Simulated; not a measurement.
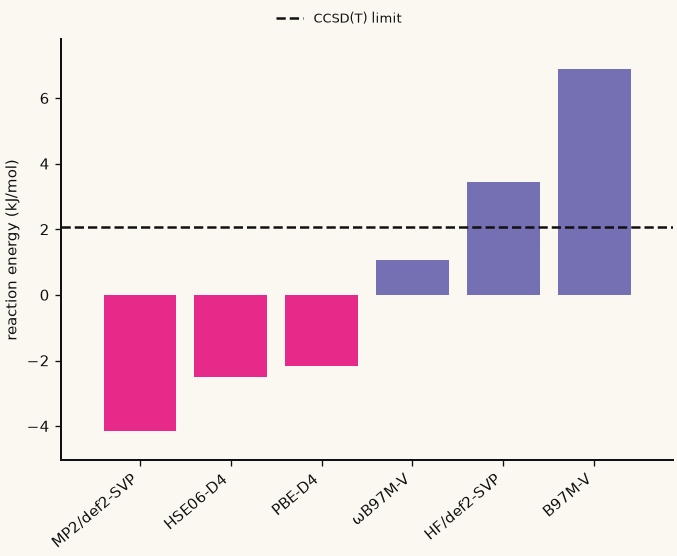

Electronic reaction energy of C₂H₆O₂Se (COC(O)[SeH]) + InH₂Cl ([Cl][InH2]) → InH₃Se ([SeH][InH2]) + C₂H₅ClO₂ (COC(O)Cl) (SMILES in brackets) at several levels (functionals in def2-TZVPP unless a basis is named), isolated molecules at PBE0-D4 triple-zeta geometries, minima by their frequencies, no zero-point or thermal terms. The line is frozen-core CCSD(T) at the basis limit (MP2 extrapolated from triple and quadruple zeta, plus CCSD(T) less MP2 in a smaller set). The distance of MP2/def2-SVP and HF/def2-SVP to the limit includes basis error. Core potentials past Kr.

What do zero-point energy and temperature add?

Answer. Zero-point change 1.8 kJ/mol; at 298.15 K and 1 bar the CCSD(T) limit plus thermal terms gives an enthalpy of reaction of 3.1 and a free energy of 2.6 kJ/mol (harmonic PBE0-D4 modes, ideal gas).

What range do the values span, the line included?

Answer. From −4.2 kJ/mol (MP2/def2-SVP) to 6.9 kJ/mol (B97M-V).

Known limits of this run: no scalar relativity up to krypton; outer-core shells are correlated without core-valence functions, which makes the correlated values less sure; spin-orbit coupling is left out, and with In it can shift these values; one conformer of each flexible molecule.
